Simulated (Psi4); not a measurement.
**GeH$_{4}$O: single-point calculation (part 2 of 2)**

The same run, continued: GeH$_{4}$O (Ge(OH)H3); OMP3/cc-pVDZ-DK, RHF, sfX2C (Psi4 1.11). The geometry comes from this level: GFN2-xTB.

Geometry of the input (Å):
```
Ge -0.0619  -0.1186  -0.4335
O  -0.0675  -0.1025  1.3007
H  0.3395  0.6349  1.7493
H  1.3553  -0.1188  -0.9300
H  -0.7883  1.0899  -0.9457
H  -0.7770  -1.3849  -0.7408
```

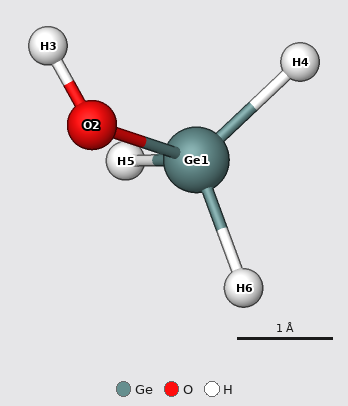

The input geometry (ball-and-stick view, seen at a tilt; atoms are numbered from 1 in the order of the input). Sticks mark near contacts.

**Output, continued**
```
  Module OCC Options:
  ----------------------------------------------------------------------------
  ACTIVE                        => (empty)
  BASIS_RELATIVISTIC            => (empty)
  BENCH                         => (empty)
  CACHELEVEL                    => (empty)
  CCL_ENERGY                    => (empty)
  CC_MAXITER                    => (empty)
  CC_TYPE                       => (empty)
  CEPA_OS_SCALE                 => (empty)
  CEPA_SOS_SCALE                => (empty)
  CEPA_SS_SCALE                 => (empty)
  CEPA_TYPE                     => (empty)
  CI_TYPE                       => (empty)
  CUBEPROP_BASIS_FUNCTIONS      => (empty)
  CUBEPROP_FILEPATH             => (empty)
  CUBEPROP_ISOCONTOUR_THRESHOLD => (empty)
  CUBEPROP_ORBITALS             => (empty)
  CUBEPROP_TASKS                => (empty)
  CUBIC_BASIS_TOLERANCE         => (empty)
  CUBIC_BLOCK_MAX_POINTS        => (empty)
  CUBIC_GRID_OVERAGE            => (empty)
  CUBIC_GRID_SPACING            => (empty)
  CUTOFF                        => (empty)
  DDX                           => (empty)
  DEBUG                         => (empty)
  DERTYPE                       => (empty)
  DF_BASIS_CC                   => (empty)
  DIE_IF_NOT_CONVERGED          => (empty)
  DIIS_MAX_VECS                 => (empty)
  DIIS_MIN_VECS                 => (empty)
  DKH_ORDER                     => (empty)
  DOCC                          => (empty)
  DO_DIIS                       => (empty)
  DO_LEVEL_SHIFT                => (empty)
  DO_SCS                        => (empty)
  DO_SOS                        => (empty)
  E3_SCALE                      => (empty)
  EA_POLES                      => (empty)
  EKT_EA                        => (empty)
  EKT_IP                        => (empty)
  EP_EA_POLES                   => (empty)
  EP_IP_POLES                   => (empty)
  EP_MAXITER                    => (empty)
  EXTERNAL_POTENTIAL_SYMMETRY   => (empty)
  E_CONVERGENCE                 => 1e-06           !
  FREEZE_CORE                   => (empty)
  FREEZE_CORE_POLICY            => (empty)
  FROZEN_DOCC                   => (empty)
  FROZEN_UOCC                   => (empty)
  INTEGRAL_PACKAGE              => (empty)
  IP_POLES                      => (empty)
  LEVEL_SHIFT                   => (empty)
  LITERAL_CFOUR                 => (empty)
  LS_THC_BASIS_TOLERANCE        => (empty)
  LS_THC_DF                     => (empty)
  LS_THC_PRUNING_SCHEME         => (empty)
  LS_THC_RADIAL_POINTS          => (empty)
  LS_THC_SPHERICAL_POINTS       => (empty)
  LS_THC_S_EPSILON              => (empty)
  LS_THC_WEIGHTS_TOLERANCE      => (empty)
  MAT_NUM_COLUMN_PRINT          => (empty)
  MAX_MOGRAD_CONVERGENCE        => (empty)
  MAX_RADIAL_MOMENT             => (empty)
  MBIS_D_CONVERGENCE            => (empty)
  MBIS_MAXITER                  => (empty)
  MBIS_PRUNING_SCHEME           => (empty)
  MBIS_RADIAL_POINTS            => (empty)
  MBIS_SPHERICAL_POINTS         => (empty)
  MOGRAD_DAMPING                => (empty)
  MOLDEN_WITH_VIRTUAL           => (empty)
  MO_MAXITER                    => (empty)
  MO_READ                       => (empty)
  MO_STEP_MAX                   => (empty)
  MO_WRITE                      => (empty)
  MP2_OS_SCALE                  => (empty)
  MP2_SOS_SCALE                 => (empty)
  MP2_SOS_SCALE2                => (empty)
  MP2_SS_SCALE                  => (empty)
  MP2_TYPE                      => (empty)
  MP_TYPE                       => CONV            !
  NAT_ORBS                      => (empty)
  NUM_FROZEN_DOCC               => (empty)
  NUM_FROZEN_UOCC               => (empty)
  NUM_GPUS                      => (empty)
  OCC_ORBS_PRINT                => (empty)
  OEPROP                        => (empty)
  OPT_METHOD                    => (empty)
  ORBITAL_OPTIMIZER_PACKAGE     => (empty)
  ORB_OPT                       => TRUE            !
  ORB_RESP_SOLVER               => (empty)
  ORTH_TYPE                     => (empty)
  OS_SCALE                      => (empty)
  PARENT_SYMMETRY               => (empty)
  PCG_BETA_TYPE                 => (empty)
  PCG_CONVERGENCE               => (empty)
  PCG_MAXITER                   => (empty)
  PCM                           => (empty)
  PE                            => (empty)
  PRINT                         => (empty)
  PRINT_NOONS                   => (empty)
  PROPERTIES                    => (empty)
  PROPERTIES_ORIGIN             => (empty)
  PUREAM                        => (empty)
  QC_MODULE                     => (empty)
  RAS1                          => (empty)
  RAS2                          => (empty)
  RAS3                          => (empty)
  RAS4                          => (empty)
  RELATIVISTIC                  => X2C             !
  RELAXED                       => (empty)
  REMP_A                        => (empty)
  RESTRICTED_DOCC               => (empty)
  RESTRICTED_UOCC               => (empty)
  RMS_MOGRAD_CONVERGENCE        => (empty)
  R_CONVERGENCE                 => (empty)
  SCF_TYPE                      => DF              !
  SCREENING                     => (empty)
  SCS_TYPE                      => (empty)
  SOCC                          => (empty)
  SOS_TYPE                      => (empty)
  SPIN_SCALE_TYPE               => NONE            !
  SS_SCALE                      => (empty)
  SYMMETRIZE                    => (empty)
  TPDM_ABCD_TYPE                => (empty)
  WFN                           => (empty)
  WFN_TYPE                      => OMP3            !
  WRITER_FILE_LABEL             => (empty)
  ZORA_BASIS_TOLERANCE          => (empty)
  ZORA_NR_DEBUG                 => (empty)
  ZORA_PRUNING_SCHEME           => (empty)
  ZORA_RADIAL_POINTS            => (empty)
  ZORA_SPHERICAL_POINTS         => (empty)

 ==============================================================================
 ==============================================================================
 ==============================================================================

                             OMP3 (OO-MP3)

 ==============================================================================
 ==============================================================================
 ==============================================================================

	For this energy convergence, default RMS orbital gradient is:     3.16e-07
	For this energy convergence, default MAX orbital gradient is:     2.00e-06
	MO spaces per irreps...

	IRREP   FC    OCC   VIR  FV
	==============================
	   A     0    22    39    0
	==============================

	Computing MP2 energy using SCF MOs (Canonical MP2)...
	==============================================================================
	Nuclear Repulsion Energy (a.u.)    :   129.77059203339422
	SCF Energy (a.u.)                  : -2174.25327034104612
	REF Energy (a.u.)                  : -2174.25266653088283
	Alpha-Alpha Contribution (a.u.)    :    -0.03976746030653
	Alpha-Beta Contribution (a.u.)     :    -0.25165618035806
	Beta-Beta Contribution (a.u.)      :    -0.03976746030653
	Scaled_SS Correlation Energy (a.u.):    -0.02651164020435
	Scaled_OS Correlation Energy (a.u.):    -0.30198741642967
	SCS-MP2 Total Energy (a.u.)        : -2174.58116558751681
	SOS-MP2 Total Energy (a.u.)        : -2174.57981956534832
	SCSN-MP2 Total Energy (a.u.)       : -2174.39264799116199
	SCS-MP2-VDW Total Energy (a.u.)    : -2174.61455390204765
	SOS-PI-MP2 Total Energy (a.u.)     : -2174.60498518338409
	MP2 Correlation Energy (a.u.)      :    -0.33119110097112
	MP2 Total Energy (a.u.)            : -2174.58385763185379
	==============================================================================

	Computing MP3 energy using SCF MOs (Canonical MP3)...
	==============================================================================
	Nuclear Repulsion Energy (a.u.)    :   129.77059203339422
	SCF Energy (a.u.)                  : -2174.25327034104612
	REF Energy (a.u.)                  : -2174.25266653088283
	Alpha-Alpha Contribution (a.u.)    :    -0.03683276994807
	Alpha-Beta Contribution (a.u.)     :    -0.27336911154379
	Beta-Beta Contribution (a.u.)      :    -0.03683276994807
	MP2.5 Correlation Energy (a.u.)    :    -0.33850906604221
	MP2.5 Total Energy (a.u.)          : -2174.59177940708832
	SCS-MP3 Total Energy (a.u.)        : -2174.58512647513408
	3rd Order Energy (a.u.)            :    -0.01584355046907
	MP3 Correlation Energy (a.u.)      :    -0.34703465143993
	MP3 Total Energy (a.u.)            : -2174.59970118232286
	==============================================================================

	Number of independent-pairs: 858

 ==============================================================================
 ================ Performing OMP3 iterations... ===============================
 ==============================================================================
	            Minimizing MP3-L Functional
	            ---------------------------
 Iter       E_total           DE           RMS MO Grad      MAX MO Grad      RMS T2
 ----    ---------------    ----------     -----------      -----------     ----------
   1     -2174.6003189462     -6.18e-04       6.62e-04         4.10e-03        5.81e-09
   2     -2174.6009227067     -6.04e-04       2.31e-04         1.69e-03        3.97e-09
   3     -2174.6018104409     -8.88e-04       1.55e-04         1.31e-03        1.03e-09
   4     -2174.6021731874     -3.63e-04       5.77e-05         7.42e-04        3.28e-10
   5     -2174.6022820242     -1.09e-04       1.99e-05         1.36e-04        2.17e-10
   6     -2174.6022476878      3.43e-05       7.68e-06         1.06e-04        9.83e-11
   7     -2174.6022168018      3.09e-05       3.21e-06         4.36e-05        4.85e-11
   8     -2174.6022315345     -1.47e-05       1.20e-06         1.88e-05        1.62e-11
   9     -2174.6022291209      2.41e-06       5.69e-07         7.99e-06        1.01e-11
  10     -2174.6022274423      1.68e-06       2.50e-07         3.35e-06        3.61e-12
  11     -2174.6022275372     -9.49e-08       1.25e-07         2.16e-06        1.87e-12
  12     -2174.6022277894     -2.52e-07       4.43e-08         4.27e-07        6.37e-13

 ==============================================================================
 ======================== OMP3 ITERATIONS ARE CONVERGED =======================
 ==============================================================================

	Computing MP2 energy using optimized MOs...
	==============================================================================
	Nuclear Repulsion Energy (a.u.)    :   129.77059203339422
	SCF Energy (a.u.)                  : -2174.25327034104612
	REF Energy (a.u.)                  : -2174.25002244604184
	Alpha-Alpha Contribution (a.u.)    :    -0.04096284269184
	Alpha-Beta Contribution (a.u.)     :    -0.25589085019016
	Beta-Beta Contribution (a.u.)      :    -0.04096284269184
	Scaled_SS Correlation Energy (a.u.):    -0.02730856179456
	Scaled_OS Correlation Energy (a.u.):    -0.30706902022819
	SCS-MP2 Total Energy (a.u.)        : -2174.58440002806447
	SOS-MP2 Total Energy (a.u.)        : -2174.58268055128883
	SCSN-MP2 Total Energy (a.u.)       : -2174.39421165231670
	SCS-MP2-VDW Total Energy (a.u.)    : -2174.61852557697648
	SOS-PI-MP2 Total Energy (a.u.)     : -2174.60826963630825
	MP2 Correlation Energy (a.u.)      :    -0.35220534335667
	MP2 Total Energy (a.u.)            : -2174.58783898161573
	==============================================================================

	Computing MP3 energy using optimized MOs...
	==============================================================================
	Nuclear Repulsion Energy (a.u.)    :   129.77059203339422
	SCF Energy (a.u.)                  : -2174.25327034104612
	REF Energy (a.u.)                  : -2174.25002244604184
	Alpha-Alpha Contribution (a.u.)    :    -0.03768874270981
	Alpha-Beta Contribution (a.u.)     :    -0.27682785793705
	Beta-Beta Contribution (a.u.)      :    -0.03768874270981
	MP2.5 Correlation Energy (a.u.)    :    -0.34176304446100
	MP2.5 Total Energy (a.u.)          : -2174.59503338550712
	SCS-MP3 Total Energy (a.u.)        : -2174.58799723000993
	3rd Order Energy (a.u.)            :    -0.01438880778278
	MP3 Correlation Energy (a.u.)      :    -0.35220534335667
	MP3 Total Energy (a.u.)            : -2174.60222778939851
	==============================================================================

	==============================================================================
	================ OMP3 FINAL RESULTS ==========================================
	==============================================================================
	Nuclear Repulsion Energy (a.u.)    :   129.77059203339422
	SCF Energy (a.u.)                  : -2174.25327034104612
	REF Energy (a.u.)                  : -2174.25002244604184
	SCS-OMP3 Total Energy (a.u.)       : -2174.58799723000993
	SOS-OMP3 Total Energy (a.u.)       : -2174.58627775323475
	OMP3 Correlation Energy (a.u.)     :    -0.34895744835239
	Eomp3 - Eref (a.u.)                :    -0.35220534335667
	OMP3 Total Energy (a.u.)           : -2174.60222778939851
	==============================================================================

	total time  =         15 seconds =       0.25 minutes
```

**Standard output**
```
omp3 energy: -2174.6022277894 Eh
```

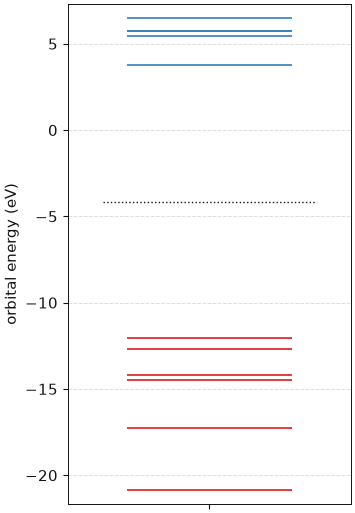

Orbital energies near the frontier (SCF reference); the dotted line parts filled from empty levels, and levels within 0.02 eV of each other stand side by side. Highest filled −12.07 eV, lowest empty 3.79 eV, 15.86 eV apart.

**Results in brief**

| quantity | value |
| --- | --- |
| outcome | converged |
| total energy | −2174.602228 hartree |
| SCF energy | −2174.253270 hartree |
| MP2 energy | −2174.583858 hartree |
| correlation energy | −0.348957 hartree |
| basis functions | 61 |
| HOMO of the SCF reference | −12.07 eV |
| LUMO of the SCF reference | 3.78 eV |
| wall time | 21 s |
| peak memory | 0.3 GiB |

**Remarks**

Settings noted for this run: mom_start set to 5; maxiter set to 100 (from 50); damping_percentage set to null (from 60). Also noted for this run: occupations held by overlap or a lasting level shift; may not be the lowest state.

Hardware used: one thread of Intel Xeon Platinum 8488C (Sapphire Rapids). The host was shared with other jobs.
